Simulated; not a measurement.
## Energy of Yb$_{2}$I along an even scaling of the cell

System: Yb$_{2}$I (3 atoms in the cell).
Method: DFT PBE, scalar-relativistic, plane waves, PAW, no spin polarisation.

The 6 runs differ only in the geometry, by an even scaling of the cell at fixed fractional positions. The structure was made by a generator, so it may or may not be a known phase.

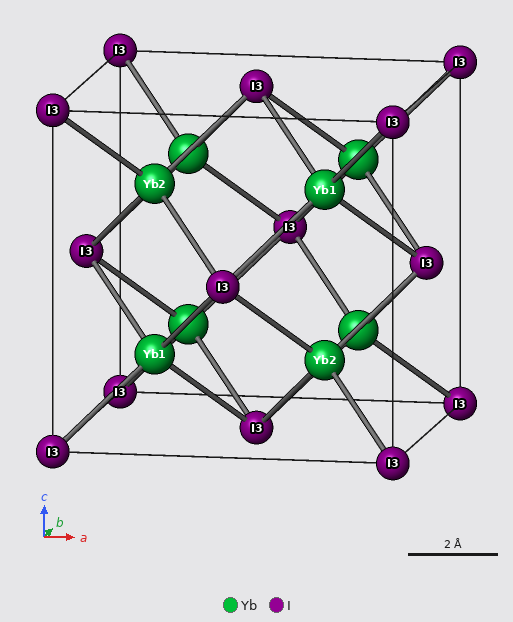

Figure 1. The structure of run 4 (ball-and-stick view of the cell 4 times as large as that of the calculation, set on its symmetry axes, seen slightly off an axis; atoms are numbered from 1 in the order of the input).

### Input of run 4
```yaml
crystal:
  lattice:
    - [0.0, 3.9262810434, 3.9262810434]
    - [3.9262810434, 0.0, 3.9262810434]
    - [3.9262810434, 3.9262810434, 0.0]
  atoms:
    - { symbol: Yb, position: [0.25, 0.25, 0.25] }
    - { symbol: Yb, position: [0.75, 0.75, 0.75] }
    - { symbol: I, position: [0.0, 0.0, 0.0] }
basis:
  ecutwfc: 420
kpoints:
  mp_grid: { grid: [10, 10, 10] }
hamiltonian:
  xc: pbe
scf:
  occupations: { method: gaussian, width: 0.1 }
output:
  forces: true
  stress: true
  eigenvalues: true
```

Command:
```bash
dft run input.yaml --threads 1 --pin off --max-ram 2048MiB --backend cpu --events-out ev --progress --plain --runs-dir out
```

Run 3 differs from it as follows:
```diff
-    - [0.0, 3.9262810434, 3.9262810434]
-    - [3.9262810434, 0.0, 3.9262810434]
-    - [3.9262810434, 3.9262810434, 0.0]
+    - [0.0, 3.8485123662, 3.8485123662]
+    - [3.8485123662, 0.0, 3.8485123662]
+    - [3.8485123662, 3.8485123662, 0.0]
```

### Results, with one run withheld

| run | volume per atom (Å³) | free energy per atom, from the lowest run given (meV) | pressure (GPa) |
| --- | --- | --- | --- |
| 1 | 34.475 | 27.11 | 2.01 |
| 2 | 36.825 | 5.39 | 0.96 |
| 3 | 38.000 | ? | ? |
| 4 | 40.351 | 0.00 | −0.40 |
| 5 | 41.526 | 4.22 | −0.75 |
| 6 | 43.093 | 13.42 | −1.12 |

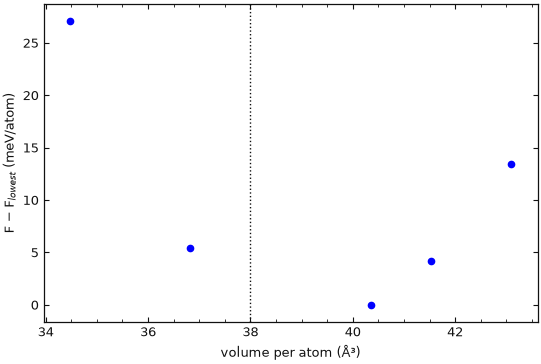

Figure 2. Free energy per atom of the runs given; the dotted line marks run 3.

Estimate the energy of run 3 from the others.

A cubic polynomial in V^(−2/3) (the Birch–Murnaghan form), fitted to the 5 runs given, misses them by at most 0.06 meV per atom. With x = V^(−2/3) − 0.08690 Å⁻², it reads F = −1.2988 + 259.28 x + 5.0235e+05 x² − 4.3352e+06 x³ (meV per atom). At run 3 it gives 0.34 meV per atom, and the run itself gives 0.20. The slope of the fit gives a pressure −dF/dV of 0.45 GPa there, and the run prints 0.46 GPa. The fit has its minimum at 39.210 Å³ per atom, where V d²F/dV² gives 13.8 GPa: the bulk modulus at this level, since symmetry fixes the shape and the positions.

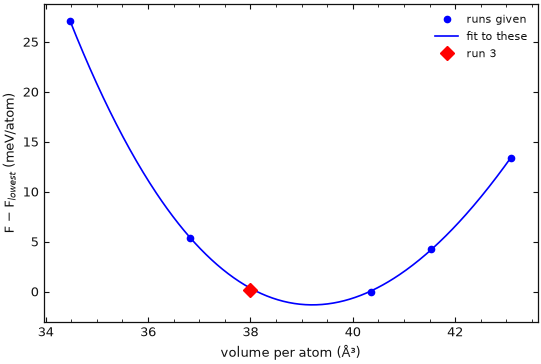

Figure 3. The fit and the withheld run.

### Output, shortened to warnings, some set-up lines, iterations and results (run 3)
```
Basis set: ecut = 420 eV, 2229 PW (Γ), exchange–correlation on 80×80×80 points (8 copies of the dense FFT grid, shifted against one another)
Symmetry: 48 space group operations
k-points: 47 of 1000
Initial density: superposition of atomic densities (neutral atoms: chi_scale 0, normalization atom), corrected by the library's trained network
[...]
SCF iter   1: F=—  HF=-35103.273813 eV  |F-HF|=—  |Δ(HF+E_count)|=         —  Δρ=6.26e-3  dr2=5.18e-2  ethr=1.77e-3  ⟨swp⟩=6.4  Hψ=7905  notcnv=0
SCF iter   2: F=—  HF=-35103.452894 eV  |F-HF|=—  |Δ(HF+E_count)|=   1.79e-1  Δρ=6.07e-2  dr2=3.58e0  ethr=7.97e-5  ⟨swp⟩=3.0  Hψ=5653  notcnv=0  defer=66
SCF iter   3: F=—  HF=-35103.258715 eV  |F-HF|=—  |Δ(HF+E_count)|=   1.94e-1  Δρ=6.59e-3  dr2=4.43e-2  ethr=7.97e-5  ⟨swp⟩=3.0  Hψ=4383  notcnv=0  defer=66
SCF iter   4: F=—  HF=-35103.250357 eV  |F-HF|=—  |Δ(HF+E_count)|=   8.36e-3  Δρ=4.11e-3  dr2=1.61e-2  ethr=6.82e-5  ⟨swp⟩=1.6  Hψ=2805  notcnv=0  defer=17
SCF iter   5: F=—  HF=-35103.248844 eV  |F-HF|=—  |Δ(HF+E_count)|=   1.51e-3  Δρ=2.42e-3  dr2=5.79e-3  ethr=2.47e-5  ⟨swp⟩=1.1  Hψ=1838  notcnv=0  defer=17
SCF iter   6: F=—  HF=-35103.248300 eV  |F-HF|=—  |Δ(HF+E_count)|=   5.44e-4  Δρ=3.55e-4  dr2=1.02e-4  ethr=8.90e-6  ⟨swp⟩=2.0  Hψ=2705  notcnv=0  defer=17
SCF iter   7: F=—  HF=-35103.248283 eV  |F-HF|=—  |Δ(HF+E_count)|=   1.64e-5  Δρ=1.96e-4  dr2=3.28e-5  ethr=1.57e-7  ⟨swp⟩=2.0  Hψ=3162  notcnv=0  defer=17
SCF iter   8: F=—  HF=-35103.248289 eV  |F-HF|=—  |Δ(HF+E_count)|=   5.40e-6  Δρ=4.28e-5  dr2=4.26e-6  ethr=5.04e-8  ⟨swp⟩=2.4  Hψ=2670  notcnv=0  defer=17
SCF iter   9: F=—  HF=-35103.248290 eV  |F-HF|=—  |Δ(HF+E_count)|=   1.22e-6  Δρ=1.07e-4  dr2=1.27e-5  ethr=6.55e-9  ⟨swp⟩=2.1  Hψ=3223  notcnv=0  defer=17  recentre
SCF iter  10: F=—  HF=-35103.248288 eV  |F-HF|=—  |Δ(HF+E_count)|=   1.38e-6  Δρ=5.82e-5  dr2=3.81e-6  ethr=6.55e-9  ⟨swp⟩=2.7  Hψ=2805  notcnv=0  defer=17
SCF iter  11: F=-35103.248288 eV  HF=-35103.248288 eV  |F-HF|=1.02e-10  |Δ(HF+E_count)|=   5.28e-7  Δρ=3.10e-6  dr2=1.00e-8  ethr=1.54e-10  ⟨swp⟩=11.0  Hψ=11197  notcnv=0
SCF 1 converged in 11 iterations: F = -35103.248288 eV  dr2 = 1.00e-8
SCF converged after 11 iterations
Free energy (F): -35103.248288 eV
Harris-Foulkes:  -35103.248288 eV  (|F-HF|=1.02e-10)
Internal energy: -35103.228219 eV  (E = F + TS)
E sigma→0 (E₀):  -35103.238254 eV
Entropy (-TS):   -0.020069 eV (-6.690 meV/atom)
Fermi energy:    9.863852 eV
--- Per-component energies (eV) ---
  E_band       = -410.767771
  E_kinetic    = 891.636607
  E_local      = -15315.030816  (includes V_loc(G=0)·N_el)
  E_nonlocal   = 1025.487970
  E_hartree    = 6857.143326
  E_xc         = -451.522199
  E_vxc        = -531.205868  (∫ρ·V_xc dr)
  E_paw        = -19532.435667  (= ΣΔE_a)
  E_vpaw       = -195.950880  (= ΣTr[D̂ρ^β])
  E_aug_tail   = 0.000034  (compensation charges beyond the density's cutoff)
  E_ewald      = -8578.507476
  E_smearing   = -0.020069  (= −TS)
  E_closure    = 0.000000  (closes the sum)
  Σ components = -35103.248288   (vs F -35103.248288, Δ=0.00e0)
--- Forces (eV/Å), atoms counted from 1 ---
  atom   1  Yb     0.00000000    -0.00000000     0.00000000
  atom   2  Yb     0.00000000     0.00000000     0.00000000
  atom   3  I     -0.00000000     0.00000000     0.00000000
  max |Σ_I F_I| component: 4.63e-17 eV/Å
--- Stress (GPa, compression-positive) ---
        0.459939       0.000000       0.000000
       -0.000000       0.459939       0.000000
        0.000000       0.000000       0.459939
  P = ⅓ Tr σ = 0.4599 GPa (4.599 kbar)
```

Notes: The cell holds an odd number of electrons but the run has no spin polarisation, so it comes out as a metal.

Run times: 6 timed runs behind this (PBE single point; inputs of 3 atoms) took 5 to 7.5 s of wall time each (median 6.8 s), on one thread of Intel Xeon 6975P-C (Granite Rapids). The hosts were shared, so the times are rough. The program was a development build.
